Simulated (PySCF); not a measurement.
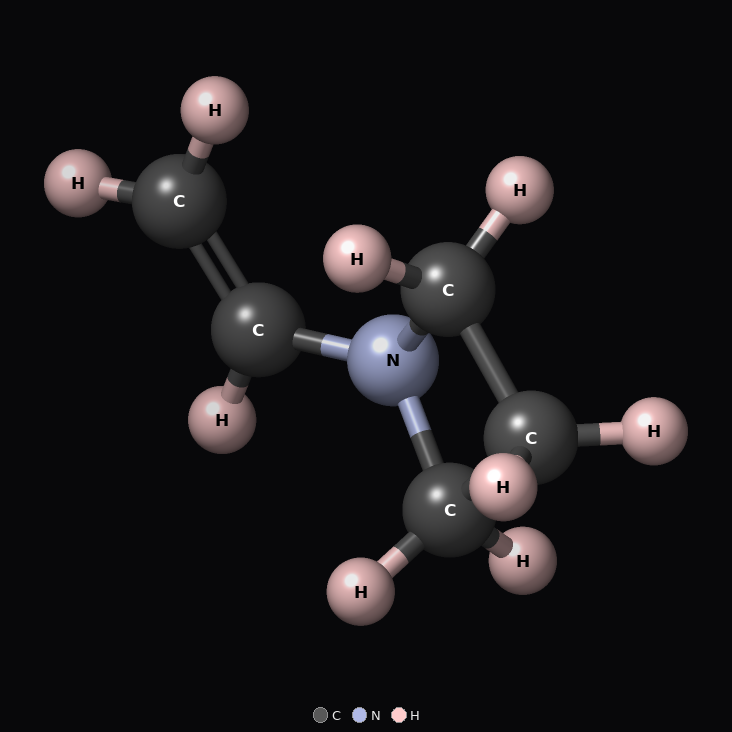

Computed geometry: GFN2-xTB optimisation. No frequency run is at hand to confirm it as a minimum. Properties computed with PBE0/def2-SVPD, gas phase (PySCF 2.14.0). Excitations: vertical, linear response.

**What is the dipole moment?**

1.82 D.

**Give the HOMO energy (Kohn–Sham orbital) at this level.**

−5.61 eV.

**Give the LUMO energy (Kohn–Sham orbital) at this level.**

0.71 eV.

**What is the mean static polarisability?**

69.4 bohr³.

The TDDFT PBE0/def2-SVPD run behind this (15 atoms in its input) took 34 s (wall time) on one thread of Arm Neoverse N1, with a peak memory of 0.78 GiB. The host was shared with other jobs, which can slow a run.
